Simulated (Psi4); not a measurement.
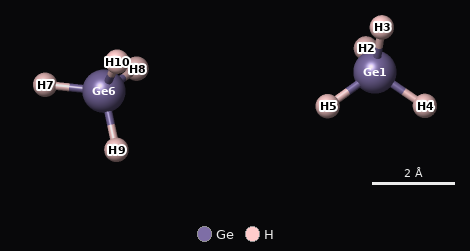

**Figure 1.** The structure (ball-and-stick view, seen at a tilt; atoms are numbered from 1 in the order of the input). Sticks mark near contacts. Bond lengths as drawn: Ge–H 1.48 Å.

# Interaction calculation of Ge₂H₈ (part 1 of 3)

System: Ge₂H₈.
Method: MP2/cc-pVDZ, RHF (Psi4 1.11).

The geometry comes from this level: GFN2-xTB.

### Output
```
Psi4 1.11 release

  //>>>>>>>>>>>>>>>>>>>>>>>>>>>>>>>>>>>//
  //   ManyBody Setup: N-Body Levels 2 //
  //<<<<<<<<<<<<<<<<<<<<<<<<<<<<<<<<<<<//

    Model chemistry "(auto)" (§A):          5
        Number of 1-body computations:      4 (nocp: 2, cp: 2, vmfc_compute: 0)
        Number of 2-body computations:      1 (nocp: 1, cp: 1, vmfc_compute: 0)

    -----------------------------------------------------------------------
                               Psi4 1.11 release

    h
    h
    h

    -----------------------------------------------------------------------

    Memory:     1.5 GiB
    Threads:    1
                ecpint, einsums, f̶o̶r̶t̶e̶, gauxc, gcp, g̶d̶m̶a̶, geometric, g̶p̶u̶_̶d̶f̶c̶c̶,
                i̶n̶t̶e̶g̶r̶a̶t̶o̶r̶x̶x̶, i̶p̶i̶, libefp, m̶d̶i̶, m̶p̶2̶d̶, m̶r̶c̶c̶, ooo,
                o̶p̶e̶n̶f̶e̶r̶m̶i̶o̶n̶p̶s̶i̶4̶, pcmsolver, p̶s̶i̶4̶f̶o̶c̶k̶c̶i̶, p̶s̶i̶x̶a̶s̶,
                p̶y̶e̶i̶n̶s̶u̶m̶s̶, r̶e̶s̶p̶, s̶i̶m̶i̶n̶t̶, s̶n̶s̶m̶p̶2̶,
                v̶2̶r̶d̶m̶_̶c̶a̶s̶s̶c̶f̶

    SCF Algorithm Type (re)set to DF.

   => Loading Basis Set <=

    Name: CC-PVDZ
    Role: ORBITAL
    Keyword: BASIS

         ---------------------------------------------------------
                                   SCF
                              RHF Reference
                        1 Threads,   1525 MiB Core
         ---------------------------------------------------------

  ==> Geometry <==

    Molecular point group: c1
    Full point group: C1

    Geometry (in Bohr), charge = 0, multiplicity = 1:

       Center              X                  Y                   Z               Mass
    ------------   -----------------  -----------------  -----------------  -----------------
         GE          -2.170992961971    -3.348008879212    -0.742586778260    73.921177761000
         H           -0.045655783191    -4.493466370159     0.681151781921     1.007825032230
         H           -4.350999917560    -2.980154791631     0.979766304266     1.007825032230
         H           -2.922669322894    -5.064220351831    -2.827030283685     1.007825032230
         H           -1.379840222287    -0.877928963365    -1.805104189560     1.007825032230

  Running in c1 symmetry.

  Rotational constants: A =      2.85182  B =      0.04611  C =      0.04611 [cm^-1]
  Rotational constants: A =  85495.40348  B =   1382.42491  C =   1382.37020 [MHz]
  Nuclear repulsion =   46.980196278492535

  Charge       = 0
  Multiplicity = 1
  Electrons    = 36
  Nalpha       = 18
  Nbeta        = 18

  ==> Algorithm <==

  SCF Algorithm Type is DF.
  DIIS enabled.
  MOM disabled.
  Fractional occupation disabled.
  Guess Type is SAD.
  Energy threshold   = 1.00e-08
  Density threshold  = 1.00e-08
  Integral threshold = 1.00e-12

  ==> Primary Basis <==

  Basis Set: CC-PVDZ
    Blend: CC-PVDZ
    Number of shells: 23
    Number of basis functions: 47
    Number of Cartesian functions: 49
    Spherical Harmonics?: true
    Max angular momentum: 2

   => Loading Basis Set <=

    Name: DEF2-UNIVERSAL-JKFIT
    Role: JKFIT
    Keyword: DF_BASIS_SCF

  ==> Integral Setup <==

  DFHelper Memory: AOs need 0.007 GiB; user supplied 1.118 GiB.
  SCF_SUBTYPE=INCORE selected. In-core MEM_DF algorithm will be used.
  Using in-core AOs.

  ==> MemDFJK: Density-Fitted J/K Matrices <==

    J tasked:                   Yes
    K tasked:                   Yes
    wK tasked:                   No
    Memory [MiB]:              1144
    Algorithm:                 Core
    Schwarz Cutoff:           1E-12
    Mask sparsity (%):       0.0000
    Fitting Condition:        1E-10

   => Auxiliary Basis Set <=

  Basis Set: DEF2-UNIVERSAL-JKFIT
    Blend: DEF2-UNIVERSAL-JKFIT
    Number of shells: 84
    Number of basis functions: 338
    Number of Cartesian functions: 451
    Spherical Harmonics?: true
    Max angular momentum: 5

  Minimum eigenvalue in the overlap matrix is 1.3021325546E-02.
  Reciprocal condition number of the overlap matrix is 3.2925859237E-03.
    Using symmetric orthogonalization.

  ==> Pre-Iterations <==

  SCF Guess: Superposition of Atomic Densities via on-the-fly atomic UHF (no occupation information).

   -------------------------
    Irrep   Nso     Nmo
   -------------------------
     A         47      47
   -------------------------
    Total      47      47
   -------------------------

  ==> Iterations <==

                           Total Energy        Delta E     RMS |[F,P]|

   @DF-RHF iter SAD: -2073.54101686754575   -2.07354e+03   0.00000e+00
   @DF-RHF iter   1: -2076.99779661161256   -3.45678e+00   2.31132e-02 DIIS/ADIIS
   @DF-RHF iter   2: -2077.58420324936060   -5.86407e-01   8.26876e-03 DIIS/ADIIS
   @DF-RHF iter   3: -2077.63753937439469   -5.33361e-02   7.55231e-04 DIIS/ADIIS
   @DF-RHF iter   4: -2077.63925455865592   -1.71518e-03   1.48308e-04 DIIS/ADIIS
   @DF-RHF iter   5: -2077.63934579724355   -9.12386e-05   2.00481e-05 DIIS
   @DF-RHF iter   6: -2077.63934732564576   -1.52840e-06   1.55063e-06 DIIS
   @DF-RHF iter   7: -2077.63934733323140   -7.58564e-09   9.96511e-08 DIIS
   @DF-RHF iter   8: -2077.63934733325505   -2.36469e-11   7.50873e-09 DIIS
  Energy and wave function converged.

  ==> Post-Iterations <==

    Orbital Energies [Eh]
    ---------------------

    Doubly Occupied:

       1A   -405.276147     2A    -52.180427     3A    -46.269033
       4A    -46.269028     5A    -46.269017     6A     -7.199463
       7A     -5.174252     8A     -5.174249     9A     -5.174238
      10A     -1.641937    11A     -1.641916    12A     -1.641878
      13A     -1.637131    14A     -1.637122    15A     -0.751266
      16A     -0.478463    17A     -0.477689    18A     -0.477359

    Virtual:

      19A      0.172131    20A      0.172361    21A      0.172968
      22A      0.211201    23A      0.411335    24A      0.411644
      25A      0.411786    26A      0.494814    27A      0.532521
      28A      0.532576    29A      0.633570    30A      0.633795
      31A      0.634447    32A      0.775365    33A      1.160553
      34A      1.161860    35A      1.162453    36A      1.471857
      37A      1.472207    38A      1.472679    39A      1.760493
      40A      1.763094    41A      1.766986    42A      2.004808
      43A      2.005782    44A      2.087630    45A      2.218141
      46A      2.218679    47A      2.220536

    Final Occupation by Irrep:
              A
    DOCC [    18 ]
    NA   [    18 ]
    NB   [    18 ]

  @DF-RHF Final Energy: -2077.63934733325505

   => Energetics <=

    Nuclear Repulsion Energy =             46.9801962784925351
    One-Electron Energy =               -2990.4978555553348087
    Two-Electron Energy =                 865.8783119435872777
    Total Energy =                      -2077.6393473332545909

Computation Completed

Properties will be evaluated at   0.000000,   0.000000,   0.000000 [a0]

Properties computed using the SCF density matrix

 Multipole Moments:

 ------------------------------------------------------------------------------------
     Multipole            Electronic (a.u.)      Nuclear  (a.u.)        Total (a.u.)
 ------------------------------------------------------------------------------------

 L = 1.  Multiply by 2.5417464519 to convert [e a0] to [Debye]
 Dipole X            :         78.1745285          -78.1709400            0.0035885
 Dipole Y            :        120.5577163         -120.5520546            0.0056617
 Dipole Z            :         26.7342083          -26.7339933            0.0002150
 Magnitude           :                                                    0.0067066

 ------------------------------------------------------------------------------------

	total time  =          1 seconds =       0.02 minutes

  //>>>>>>>>>>>>>>>>>>>>>>>>>>>>>>>>>>>//
  //               DFMP2               //
  //<<<<<<<<<<<<<<<<<<<<<<<<<<<<<<<<<<<//

   => Loading Basis Set <=

    Name: (CC-PVDZ AUX)
    Role: RIFIT
    Keyword: DF_BASIS_MP2

	 --------------------------------------------------------
	                          DF-MP2
	      2nd-Order Density-Fitted Moller-Plesset Theory
	              RMP2 Wavefunction,   1 Threads

	 --------------------------------------------------------

   => Auxiliary Basis Set <=

  Basis Set: (CC-PVDZ AUX)
    Blend: CC-PVDZ-RI
    Number of shells: 54
    Number of basis functions: 170
    Number of Cartesian functions: 205
    Spherical Harmonics?: true
    Max angular momentum: 4

	 --------------------------------------------------------
	                 NBF =    47, NAUX =   170
	 --------------------------------------------------------
	   CLASS    FOCC     OCC    AOCC    AVIR     VIR    FVIR
	   PAIRS       9      18       9      29      29       0
	 --------------------------------------------------------

	-----------------------------------------------------------
	 ==================> DF-MP2 Energies <====================
	-----------------------------------------------------------
	 Reference Energy          =   -2077.6393473332550457 [Eh]
	 Singles Energy            =      -0.0000000000000000 [Eh]
	 Same-Spin Energy          =      -0.0212996656205013 [Eh]
	 Opposite-Spin Energy      =      -0.1126317117772085 [Eh]
	 Correlation Energy        =      -0.1339313773977098 [Eh]
	 Total Energy              =   -2077.7732787106529031 [Eh]
	-----------------------------------------------------------
	 ================> DF-SCS-MP2 Energies <==================
	-----------------------------------------------------------
	 SCS Same-Spin Scale       =       0.3333333333333333 [-]
	 SCS Opposite-Spin Scale   =       1.2000000000000000 [-]
	 SCS Same-Spin Energy      =      -0.0070998885401671 [Eh]
	 SCS Opposite-Spin Energy  =      -0.1351580541326502 [Eh]
	 SCS Correlation Energy    =      -0.1422579426728173 [Eh]
	 SCS Total Energy          =   -2077.7816052759280865 [Eh]
	-----------------------------------------------------------

	total time  =          1 seconds =       0.02 minutes

    Psi4 run time: 0:00:01.41

    -----------------------------------------------------------------------
                               Psi4 1.11 release

    h
    h
    h

    -----------------------------------------------------------------------

    Memory:     1.5 GiB
    Threads:    1
                ecpint, einsums, f̶o̶r̶t̶e̶, gauxc, gcp, g̶d̶m̶a̶, geometric, g̶p̶u̶_̶d̶f̶c̶c̶,
                i̶n̶t̶e̶g̶r̶a̶t̶o̶r̶x̶x̶, i̶p̶i̶, libefp, m̶d̶i̶, m̶p̶2̶d̶, m̶r̶c̶c̶, ooo,
                o̶p̶e̶n̶f̶e̶r̶m̶i̶o̶n̶p̶s̶i̶4̶, pcmsolver, p̶s̶i̶4̶f̶o̶c̶k̶c̶i̶, p̶s̶i̶x̶a̶s̶,
                p̶y̶e̶i̶n̶s̶u̶m̶s̶, r̶e̶s̶p̶, s̶i̶m̶i̶n̶t̶, s̶n̶s̶m̶p̶2̶,
                v̶2̶r̶d̶m̶_̶c̶a̶s̶s̶c̶f̶

    SCF Algorithm Type (re)set to DF.

  ==> Geometry <==

    Molecular point group: c1
    Full point group: C1

    Geometry (in Bohr), charge = 0, multiplicity = 1:

       Center              X                  Y                   Z               Mass
    ------------   -----------------  -----------------  -----------------  -----------------
         GE           4.583681895388     7.069106387374     1.568604964959    73.921177761000
         H            6.326462917330     9.014957378758     2.588924791877     1.007825032230
         H            5.413328356248     4.531071920055     2.419567536514     1.007825032230
         H            4.620928397321     7.181091557569    -1.231950255709     1.007825032230
         H            1.985856493460     7.566425611811     2.488996074363     1.007825032230

  Running in c1 symmetry.

  Rotational constants: A =      2.85132  B =      0.01048  C =      0.01048 [cm^-1]
  Rotational constants: A =  85480.51235  B =    314.06024  C =    314.05906 [MHz]
  Nuclear repulsion =   46.982414672982799

  Charge       = 0
  Multiplicity = 1
  Electrons    = 36
  Nalpha       = 18
  Nbeta        = 18

   => Auxiliary Basis Set <=

  Basis Set: DEF2-UNIVERSAL-JKFIT
    Blend: DEF2-UNIVERSAL-JKFIT
    Number of shells: 84
    Number of basis functions: 338
    Number of Cartesian functions: 451
    Spherical Harmonics?: true
    Max angular momentum: 5

  Minimum eigenvalue in the overlap matrix is 1.3019190854E-02.
  Reciprocal condition number of the overlap matrix is 3.2919154401E-03.
    Using symmetric orthogonalization.

  ==> Iterations <==

                           Total Energy        Delta E     RMS |[F,P]|

   @DF-RHF iter SAD: -2073.54123097215597   -2.07354e+03   0.00000e+00
   @DF-RHF iter   1: -2076.99782247211715   -3.45659e+00   2.31129e-02 DIIS/ADIIS
   @DF-RHF iter   2: -2077.58419837182737   -5.86376e-01   8.26846e-03 DIIS/ADIIS
   @DF-RHF iter   3: -2077.63752955968721   -5.33312e-02   7.55242e-04 DIIS/ADIIS
   @DF-RHF iter   4: -2077.63924483699384   -1.71528e-03   1.48307e-04 DIIS/ADIIS
   @DF-RHF iter   5: -2077.63933607486297   -9.12379e-05   2.00457e-05 DIIS
   @DF-RHF iter   6: -2077.63933760287182   -1.52801e-06   1.55023e-06 DIIS
   @DF-RHF iter   7: -2077.63933761045519   -7.58337e-09   9.95912e-08 DIIS
   @DF-RHF iter   8: -2077.63933761047792   -2.27374e-11   7.49333e-09 DIIS
  Energy and wave function converged.

  ==> Post-Iterations <==

    Final Occupation by Irrep:
              A
    DOCC [    18 ]
    NA   [    18 ]
    NB   [    18 ]

  @DF-RHF Final Energy: -2077.63933761047792

   => Energetics <=

    Nuclear Repulsion Energy =             46.9824146729827987
    One-Electron Energy =               -2990.5024965710808829
    Two-Electron Energy =                 865.8807442876197911
    Total Energy =                      -2077.6393376104779236

Computation Completed

Properties will be evaluated at   0.000000,   0.000000,   0.000000 [a0]

Properties computed using the SCF density matrix

 Multipole Moments:

 ------------------------------------------------------------------------------------
     Multipole            Electronic (a.u.)      Nuclear  (a.u.)        Total (a.u.)
 ------------------------------------------------------------------------------------

 L = 1.  Multiply by 2.5417464519 to convert [e a0] to [Debye]
 Dipole X            :       -165.0275889          165.0243968           -0.0031921
 Dipole Y            :       -254.5091589          254.5049509           -0.0042080
 Dipole Z            :        -56.4587202           56.4608970            0.0021768
 Magnitude           :                                                    0.0057127

 ------------------------------------------------------------------------------------

	total time  =          1 seconds =       0.02 minutes

  //>>>>>>>>>>>>>>>>>>>>>>>>>>>>>>>>>>>//
  //               DFMP2               //
  //<<<<<<<<<<<<<<<<<<<<<<<<<<<<<<<<<<<//

   => Auxiliary Basis Set <=

  Basis Set: (CC-PVDZ AUX)
    Blend: CC-PVDZ-RI
    Number of shells: 54
    Number of basis functions: 170
    Number of Cartesian functions: 205
    Spherical Harmonics?: true
    Max angular momentum: 4

	 --------------------------------------------------------
	                 NBF =    47, NAUX =   170
	 --------------------------------------------------------
	   CLASS    FOCC     OCC    AOCC    AVIR     VIR    FVIR
	   PAIRS       9      18       9      29      29       0
	 --------------------------------------------------------

	-----------------------------------------------------------
	 ==================> DF-MP2 Energies <====================
	-----------------------------------------------------------
	 Reference Energy          =   -2077.6393376104779236 [Eh]
	 Singles Energy            =      -0.0000000000000000 [Eh]
	 Same-Spin Energy          =      -0.0213004782705012 [Eh]
	 Opposite-Spin Energy      =      -0.1126319480460517 [Eh]
	 Correlation Energy        =      -0.1339324263165529 [Eh]
	 Total Energy              =   -2077.7732700367946563 [Eh]
	-----------------------------------------------------------
	 ================> DF-SCS-MP2 Energies <==================
	-----------------------------------------------------------
	 SCS Same-Spin Scale       =       0.3333333333333333 [-]
	 SCS Opposite-Spin Scale   =       1.2000000000000000 [-]
	 SCS Same-Spin Energy      =      -0.0071001594235004 [Eh]
	 SCS Opposite-Spin Energy  =      -0.1351583376552620 [Eh]
	 SCS Correlation Energy    =      -0.1422584970787624 [Eh]
	 SCS Total Energy          =   -2077.7815961075566520 [Eh]
	-----------------------------------------------------------

	total time  =          0 seconds =       0.00 minutes

    Psi4 run time: 0:00:01.16

    -----------------------------------------------------------------------
                               Psi4 1.11 release

    h
    h
    h

    -----------------------------------------------------------------------
```

Run time: the Psi4 run behind this (10 atoms in its input) took 15 s on one thread of Intel Xeon Platinum 8375C (Ice Lake). The host was shared with other jobs, which can slow a run.
